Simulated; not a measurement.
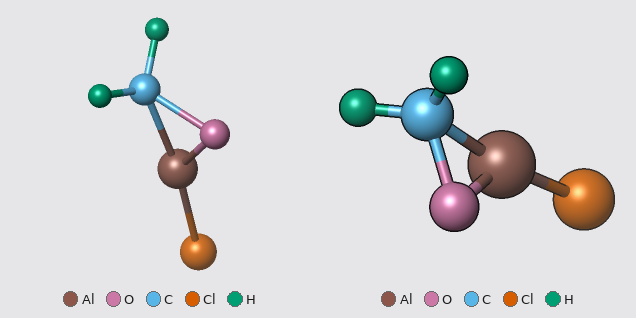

Two views of one molecule.

Computed geometry: PBE0-D4/def2-TZVP optimisation.

Question: Count the atoms of each element.

Answer: CH₂AlClO, 6 atoms: 1 carbon, 2 hydrogen, 1 aluminium, 1 chlorine and 1 oxygen.

Question: How many sets of symmetry-equivalent atoms are there?

Answer: 5: 1 Al, 1 O, 1 C, 1 Cl, 2 H.

Question: How many bonds of each kind are drawn?

Answer: 2 C–H, 1 Al–O, 1 C–O, 1 Al–Cl, 1 C–Al. Sticks follow a distance rule.

Question: What is the point group of this geometry?

Answer: Cs.

The parts below concern this one geometry. Atoms keep their numbers from picture to picture.

Electronic properties

Level of theory: RKS PBE0-D4/def2-TZVPP.

Question: Estimate the HOMO energy (Kohn–Sham orbital).

Answer: −6.85 eV.

Question: What is the LUMO energy (Kohn–Sham orbital)?

Answer: −1.55 eV.

Charges

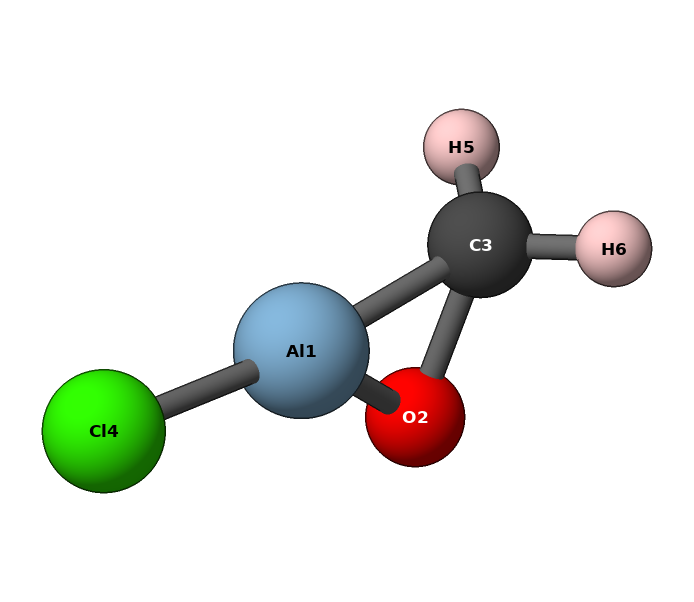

The questions are on Mulliken charges. Level of theory: RKS PBE0-D4/def2-TZVP.

Question: Which atom carries the highest charge (most positive or least negative)?

Answer: Al1 (0.45 e).

Question: And the lowest?

Answer: O2 (−0.37 e).

Give the Mulliken charges atom by atom.

| atom | value (e) |
| --- | --- |
| Al1 | 0.45 |
| O2 | −0.37 |
| C3 | −0.19 |
| Cl4 | −0.15 |
| H5 | 0.13 |
| H6 | 0.13 |

Thermal motion

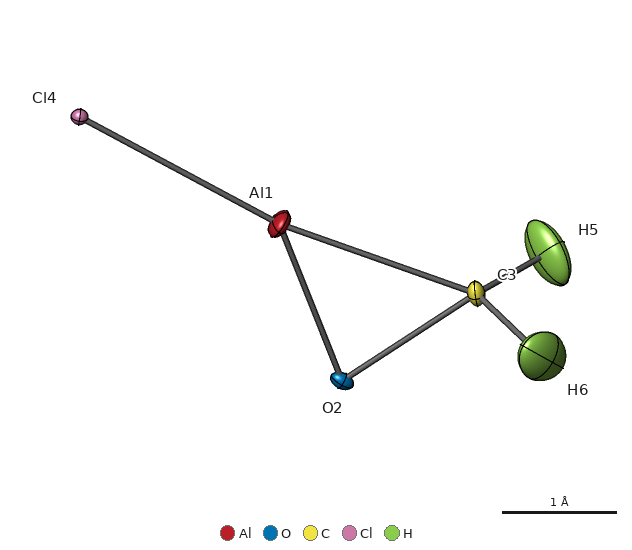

Displacement ellipsoids at the 50 % level, from the internal vibrations of the free molecule (harmonic, no overall translation or rotation; no half-axis is drawn under 0.075 Å). Vibrations computed with RKS PBE0-D4/def2-TZVP. Temperature: 400 K.

Question: Which atom has the largest mean-square displacement?

Answer: H5, H6, with U_eq = 0.0235 Å².

Question: Does H5 move more along its bond or across it?

Answer: Across it: the root-mean-square amplitude is 0.092 Å along the bond and up to 0.206 Å across, since bending and torsion are softer than stretching.

List U_eq and the three principal root-mean-square amplitudes for each kind of atom.

| atom | U_eq (Å²) | rms amplitudes (Å) |
| --- | --- | --- |
| Al1 | 0.0056 | 0.025, 0.085, 0.094 |
| O2 | 0.0021 | 0.022, 0.031, 0.071 |
| C3 | 0.0040 | 0.040, 0.065, 0.078 |
| Cl4 | 0.0013 | 0.030, 0.035, 0.041 |
| H5, H6 | 0.0235 | 0.087, 0.143, 0.206 |

Mulliken values depend strongly on the basis set and can even reverse the polarity of a bond.

Wall-clock times with 6 atoms in the input: PBE0-D4/def2-TZVPP, 1.4 s; PBE0-D4/def2-TZVP relaxation, 16 s; PBE0-D4/def2-TZVP vibrational analysis, 40 s. They ran on 4 threads of Arm Neoverse V1. Launch command: `dft run in.yaml --threads 4 --pin off --events-out ev --progress --plain --max-ram 9574MiB`. Each time covers all that its run computed. The hosts were shared with other jobs. The program was a development build.
